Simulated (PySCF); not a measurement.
**CH5BF2Si (SMILES C[SiH2]B(F)F): density, localisation and related maps**

Input

```
{"job": {"kind": "uv", "xc": "CAM-B3LYP", "basis": "def2-SVPD", "nstates": 8, "ntriplets": 3}, "charge": 0, "multiplicity": 1}
C     -1.387745    -0.509295     0.007482
Si     0.049093     0.713513    -0.264329
B      1.772810    -0.105777     0.284093
F      2.354663    -1.101900    -0.361841
F      2.479448     0.268787     1.336490
H     -2.332290    -0.074960    -0.303504
H     -1.482776    -0.789415     1.053520
H     -1.240211    -1.420858    -0.565639
H     -0.250581     1.945097     0.481731
H      0.046472     1.079463    -1.690530
```

Launched as:

```sh
OMP_NUM_THREADS=1 python probes_run.py task.json out
```

Geometry: GFN2-xTB.

The calculation used PySCF 2.14.0, CAM-B3LYP/def2-SVPD, SCF density, gas phase.

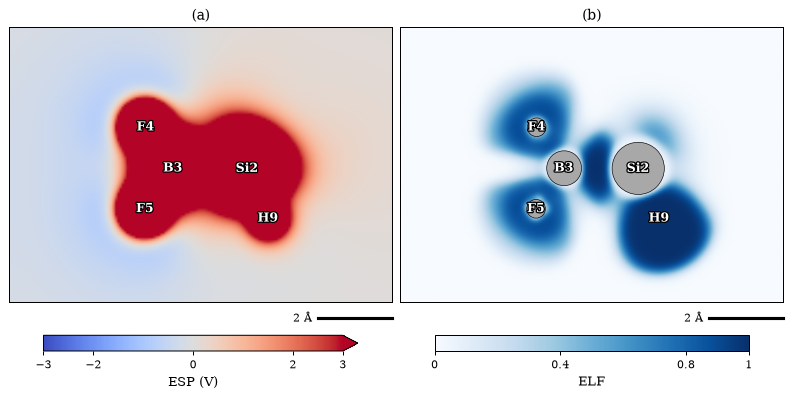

Figure 1. (a) molecular electrostatic potential; (b) electron localisation function on the plane of atoms F4, B3 and F5. Grey discs cover the atomic cores in the ELF map.

**Interpret the plot.**

- The plane passes through Si, B, F and H nuclei.
- B–F (1.32 Å): the ELF peaks at about 0.85 between the atoms (a shared but strongly polarised pair).
- Si–B (1.99 Å): the ELF peaks at about 1 between the atoms (a shared electron pair).
- Si–H (1.47 Å): the ELF climbs to about 1 towards the hydrogen, as it does in any bond to H.
- The ELF also peaks beside F5 and F4, away from the bonds: lone-pair regions.
- In this plane, outside the dense part of the molecule, the potential is most negative (−0.8 V) near F5.

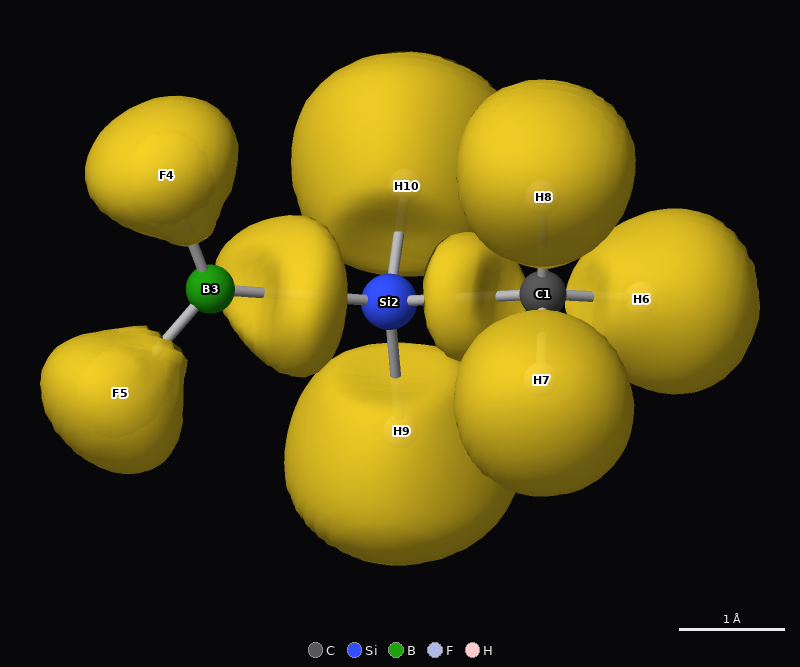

Figure 2. Isosurface of the electron localisation function at 0.8 (yellow), seen from one side. Core shells and regions of very low density are left out.

**Identify the bonds, lone pairs and shells in this picture.**

The surface consists of one region between bonded B–Si atoms (shared pairs), one region between bonded C–Si atoms (shared pairs), five regions around hydrogen nuclei and two regions on F in which the atom's valence shell and bonds are merged. Profiles from the grid: C–Si (1.91 Å): the ELF peaks at about 0.95 between the atoms (a covalent bond).

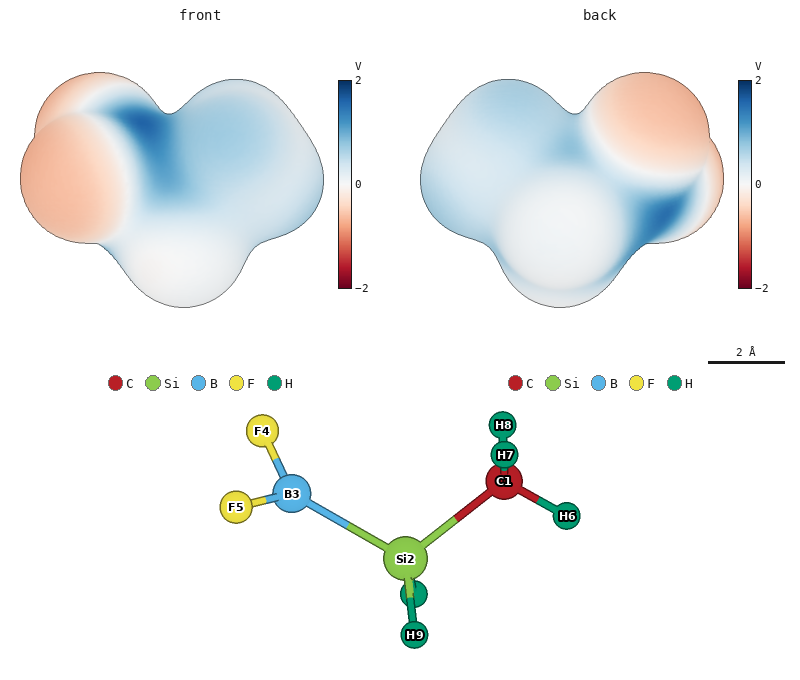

Figure 3. The electrostatic potential painted on the density surface at 0.001 e/bohr³, seen from the front and from behind; red is negative and blue positive. The bare structure is drawn below in the same view.

**Where is the surface potential most negative and most positive?**

The most negative region (about −0.7 V) lies over F4 and F5, the most positive (about +1.5 V) over B3.

Timing: the TDDFT CAM-B3LYP/def2-SVPD run behind this (10 atoms in its input) took 35 s on one thread of Arm Neoverse N1, with a peak memory of 0.63 GiB. The host was shared with other jobs, which can slow a run.
